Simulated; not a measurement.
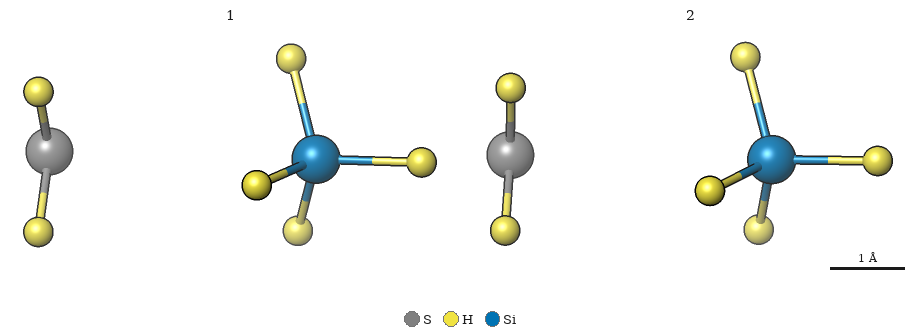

Two geometries of SiH6S, drawn at one scale. One is the start of a relaxation, the other its converged end. A ball-and-stick model, seen face on.

The calculation used RKS PBE0-D4/def2-TZVP. Settings: force threshold 0.005 eV/Å; at most 200 steps.

### Which of the two is the end point?

Structure 1 is the relaxed one. The energy falls by 2.44 kJ/mol in 15 accepted moves (18 points after the start). The largest force component goes from 0.67 to 0.00069 eV/Å. The line search rejected the trial steps at points 10, 12, 14 of the run, counted from 0. The forces were under the threshold at step 7 (counted from 0), but the run went on from there. The largest move after the best rigid fit is that of an H atom, 0.18 Å. Largest moves by element: H 0.18 Å, Si 0.06 Å, S 0.05 Å. Among the contacts that change: H–Si 1.508 → 1.488 Å, H–S 1.361 → 1.341 Å. The run took 44 s on 2 threads of Arm Neoverse N1, on a shared host.

Limits of the set-up: the start holds two separate molecules, 3.1 Å apart at their closest, whose relative position is a soft coordinate.
